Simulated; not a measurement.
# Cl2Si: the cost of one run

Program: an electronic-structure code, Gaussian basis. Level of theory: PBE0-D4/def2-TZVP structures, single points in def2-TZVPP, no counterpoise correction. These are calculated values, not measurements.

Levels: SPW92, PBE-D4, BLYP-D4, r2SCAN-D4, B97M-V, PBE0-D4, B3LYP-D4, r2SCAN0-D4, BHLYP-D4, CAM-B3LYP-D4, wB97X-V, wB97M-V, B2PLYP, PBE-QIDH, RPA on PBE, Hartree-Fock, MP2, CCSD, CCSD(T).

Correlated methods freeze the cores. B3LYP uses VWN-RPA correlation. B2PLYP carries no dispersion term here.

78 further runs of the same task are left out: 78 set aside as unsound or not needed.

## 1. The system as given

The complex: 5 atoms, charge 0, spin multiplicity 1.

Atoms are counted from 1 here; the program's logs count them from 0.

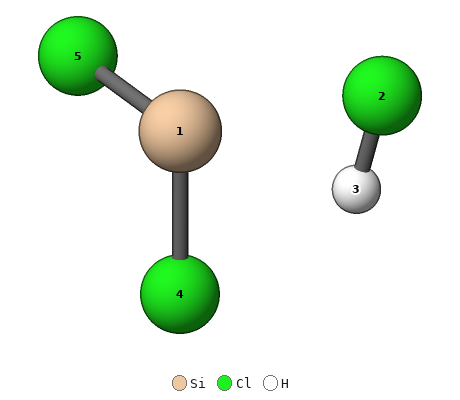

Start geometry, drawn with silicon light orange, chlorine green, hydrogen white; atoms are numbered from 1 in the order of the file.

Geometry (Å):

```xyz
5
charge 0, multiplicity 1
Si    0.68838    1.20144   -0.30208
Cl    0.26898   -1.74396   -0.90706
H    -0.10743   -1.81319    0.31751
Cl    0.42423    0.69016    1.72368
Cl   -1.27406    1.66555   -0.83196
```

Its parts: SiCl₂ holds atoms 1, 4, 5; HCl holds atoms 2, 3. Each part counts its atoms afresh in its own runs.

## 2. Relaxing SiCl₂ alone

The input, relax-a/in.yaml:

```yaml
crystal:
  periodic: [false, false, false]
  atoms:
    - {symbol: Si, position_ang: [0.688384, 1.201443, -0.302076]}
    - {symbol: Cl, position_ang: [0.424225, 0.690160, 1.723677]}
    - {symbol: Cl, position_ang: [-1.274063, 1.665551, -0.831959]}
basis:
  gaussian: {orbitals: def2-TZVP}
hamiltonian: {xc: pbe0, dispersion: d4}
relax: {f_tol: 0.005, max_steps: 200}
```

On the command line:

```console
> dft run in.yaml --threads 2 --pin off --events-out ev --progress --plain --max-ram 4352MiB
```

**Question.** How long does this run take on 2 threads of Intel Xeon Platinum 8488C, shared host?

About 6 s.
